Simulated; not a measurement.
# Vibrational modes of SnSeS

A single layer of SnSeS with a hexagonal cell, 3.1 Å from its lowest to its highest nuclei; a = 3.725 Å in the plane. Drawn are three of the zone-centre modes. The arrows give direction and relative size of each atom's displacement. Modes computed with PBEsol by linear response (a plane-wave cutoff of 420 eV and 9 × 9 × 1 k-points).

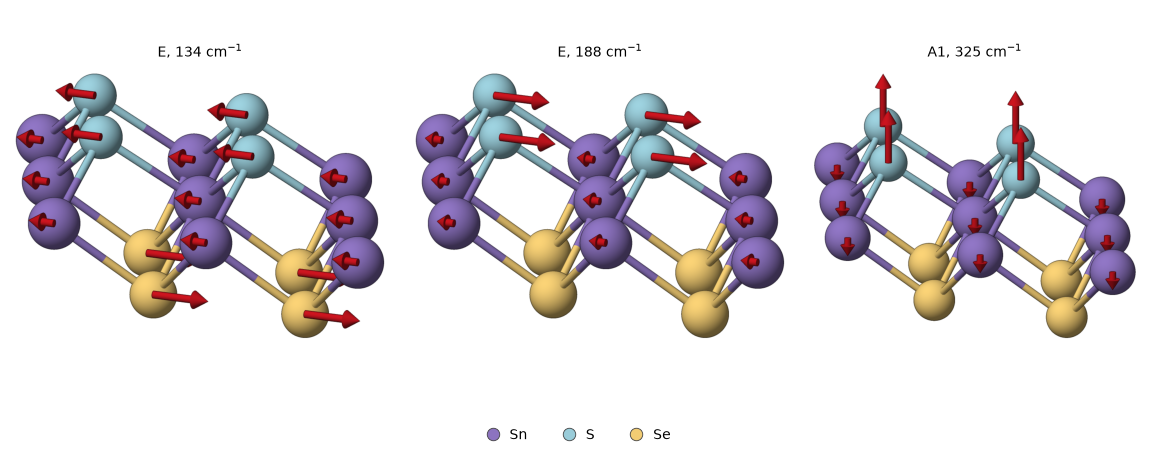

The E mode at 134 cm⁻¹ is twofold, so the motion can also point elsewhere; in it Se has 65 % of the kinetic energy. The E mode at 188 cm⁻¹ is twofold, so the motion can also point elsewhere; in it S has 72 % of the kinetic energy. The A1 mode at 325 cm⁻¹: S has 68 % of the kinetic energy.

Run time: 21 s on 8 threads of Arm Neoverse V2, shared host (DFPT phonons, PBEsol, SnSeS, 3 atoms, k-mesh 9×9×1, cutoff 420 eV).
